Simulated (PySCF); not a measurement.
C7H14O3

```yaml
atoms:
  - { symbol: C, position_ang: [-2.6605, 1.2356, 0.5982] }
  - { symbol: C, position_ang: [-2.3618, -0.0161, -0.2184] }
  - { symbol: C, position_ang: [-1.0833, -0.7130, 0.2411] }
  - { symbol: C, position_ang: [-0.8708, -2.0557, -0.4494] }
  - { symbol: O, position_ang: [0.0144, 0.1665, -0.0772] }
  - { symbol: C, position_ang: [1.1189, 0.0574, 0.6371] }
  - { symbol: O, position_ang: [1.2933, -0.7024, 1.5594] }
  - { symbol: C, position_ang: [2.2189, 0.9967, 0.1526] }
  - { symbol: C, position_ang: [2.7308, 0.4840, -1.2021] }
  - { symbol: O, position_ang: [3.2387, 1.0522, 1.1102] }
  - { symbol: H, position_ang: [-3.5803, 1.7009, 0.2529] }
  - { symbol: H, position_ang: [-2.7737, 0.9871, 1.6515] }
  - { symbol: H, position_ang: [-1.8513, 1.9545, 0.4986] }
  - { symbol: H, position_ang: [-3.1883, -0.7222, -0.1291] }
  - { symbol: H, position_ang: [-2.2487, 0.2477, -1.2714] }
  - { symbol: H, position_ang: [-1.0930, -0.8580, 1.3290] }
  - { symbol: H, position_ang: [-1.6935, -2.7252, -0.2161] }
  - { symbol: H, position_ang: [0.0555, -2.5084, -0.1041] }
  - { symbol: H, position_ang: [-0.8163, -1.9176, -1.5267] }
  - { symbol: H, position_ang: [1.8078, 2.0056, 0.0304] }
  - { symbol: H, position_ang: [3.1069, -0.5314, -1.0966] }
  - { symbol: H, position_ang: [1.9281, 0.4993, -1.9334] }
  - { symbol: H, position_ang: [3.5427, 1.1212, -1.5408] }
  - { symbol: H, position_ang: [3.1538, 0.2609, 1.6660] }
```

Geometry: GFN2-xTB.

These are results of PBE0/pcSseg-1, SCF density, gas phase, non-relativistic in PySCF, not measurements.

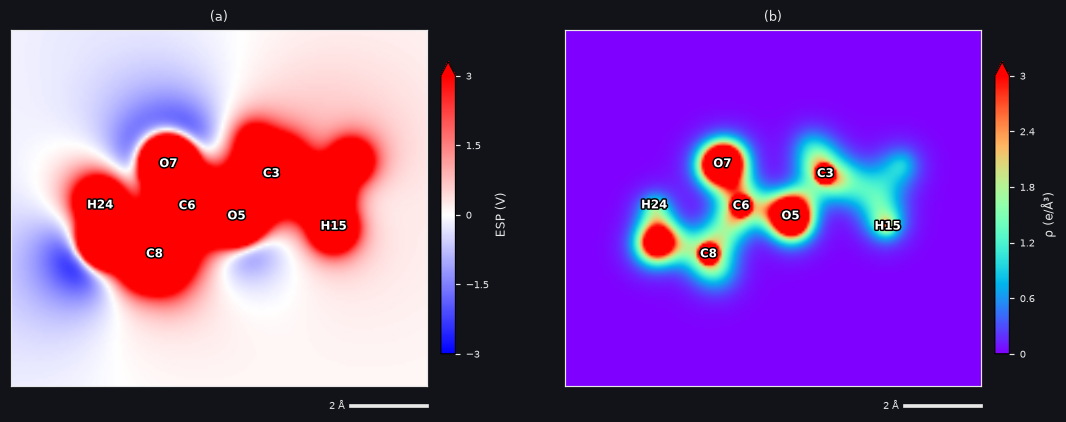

Figure 1. (a) electrostatic potential; (b) total electron density on the plane of atoms O7, C6 and C8.

> What does the map show?

Atoms in the plane: C, O and H. C–O (1.21 Å): ρ at the midpoint is about 3.3 e/Å³. C–C (1.53 Å): ρ is about 1.7 e/Å³ halfway. C–O (1.32 Å): the density is about 2.6 e/Å³ at the midpoint. In this plane, outside the dense part of the molecule, the potential is most negative (−2.3 V) near O10, which lies off the plane.

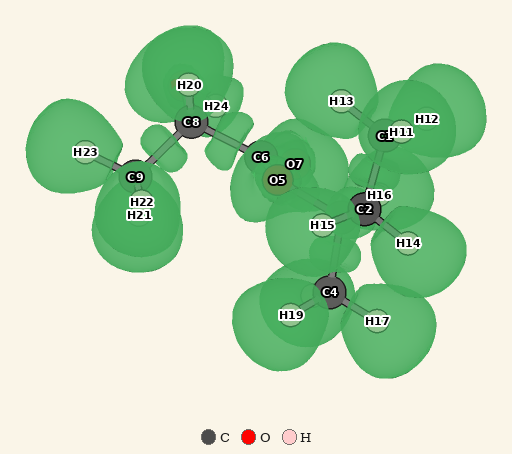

Figure 2. Isosurface of the electron localisation function at 0.75 (green), seen at an oblique angle. Core shells and regions of very low density are left out.

> Where are the electrons localised?

At this value the surface marks out five regions between bonded C–C atoms (shared pairs), 13 regions around hydrogen nuclei, two regions on O in which the atom's valence shell and bonds are merged and one joined region spread over several atoms (H, O), in which their bonds and any lone pairs are merged. Profiles from the grid: C–O (1.21 Å): the ELF peaks at about 0.85 between the atoms (a multiple bond). C–C (1.52 Å): the ELF peaks at about 0.95 between the atoms (a covalent bond).

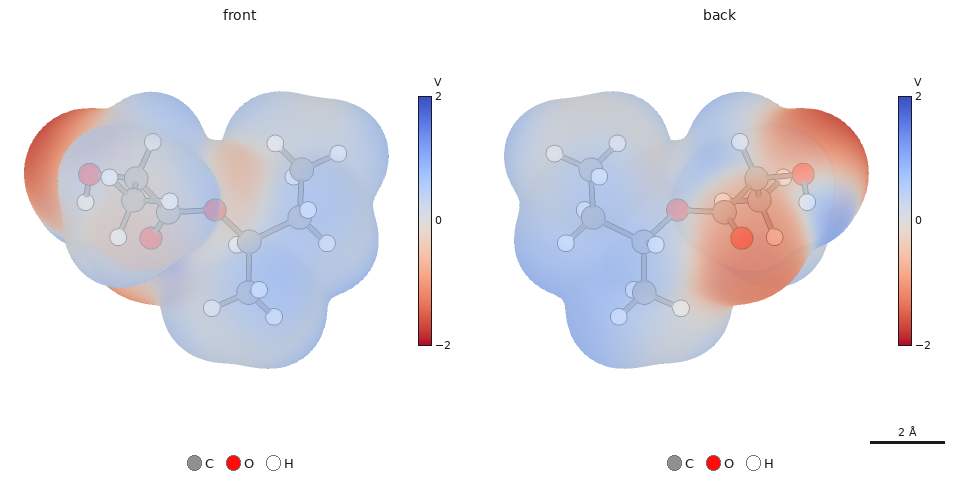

Figure 3. The electrostatic potential painted on the density surface at 0.001 e/bohr³, seen from the front and from behind; red is negative and blue positive.

> Where is the surface potential most negative and most positive?

The most negative region (about −1.5 V, or −35 kcal/mol for a unit charge) lies over O10, the most positive (about +0.8 V, or +18 kcal/mol for a unit charge) over H24. O10 is a likely acceptor of a hydrogen bond.

> How polar is the molecule by this calculation?

Its dipole moment is 3.28 D.

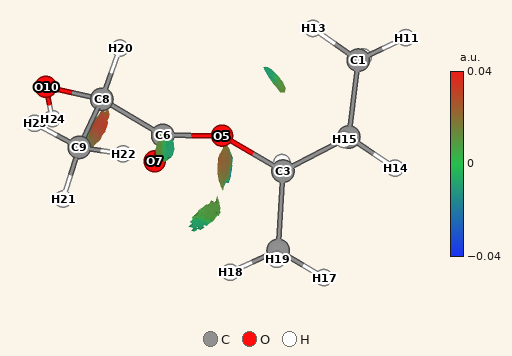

Figure 4. Non-covalent interaction (NCI) plot: the surface where the reduced density gradient is 0.5, for densities under 0.05 a.u., coloured by sign(λ₂)ρ; seen across its widest extent.

> What holds or crowds the atoms apart from the covalent bonds?

H24···O7 (2.1 Å): a hydrogen bond (blue, attractive); between C3 and H16 on one side and O7 and C6 on the other: a weak contact, attractive (blue-green) on one side and crowded (olive to red) on the other; near H13, O5 and C1: mostly steric crowding (olive to red); near H18, O7 and C4: mostly steric crowding (olive to red); near H22, O5 and C9: mostly steric crowding (olive to red).

Run time: the PBE0/pcSseg-1 NMR shielding run behind this (24 atoms in its input) took 70 s of wall time on one thread of Intel Xeon Platinum 8488C, with a peak memory of 1.1 GiB. The host was shared with other jobs, which can slow a run.
